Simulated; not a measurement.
# Screening of a field by eight layers of NaH(110)

Eight layers of NaH(110) in a weak electric field along the normal (PBEsol in the unnamed code), with the atoms held in place. The curve is the change of the local field over that of the applied one, averaged over planes and then over 1.7 Å along z; ticks mark the 8 atomic layers.

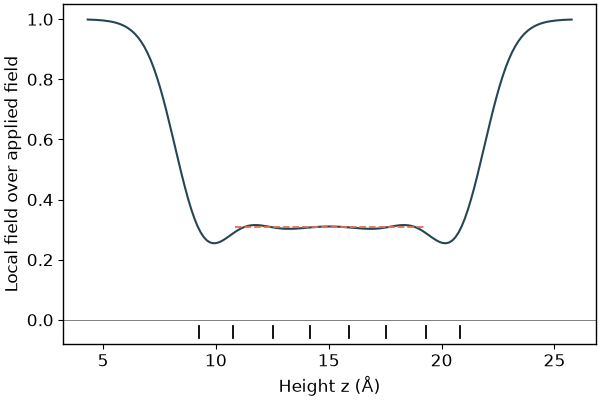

At the edges of the plot the field comes close to the applied one. In the middle it averages 0.31 of the applied field (dashed), whose inverse, about 3.3, is a rough figure for the permittivity of the interior across the layers, from the electrons alone since the atoms are held.

Unless a measurement is named, the values are calculated.

Wall times in the study that this comes from, which may hold more runs than are used here (unnamed code, SCF, PBEsol, NaH, 16 atoms, k-mesh 8×6×1, cutoff 420 eV): 2 runs, 11 to 13 s each, on 4 threads of Intel Xeon Platinum 8488C (Sapphire Rapids), shared host.
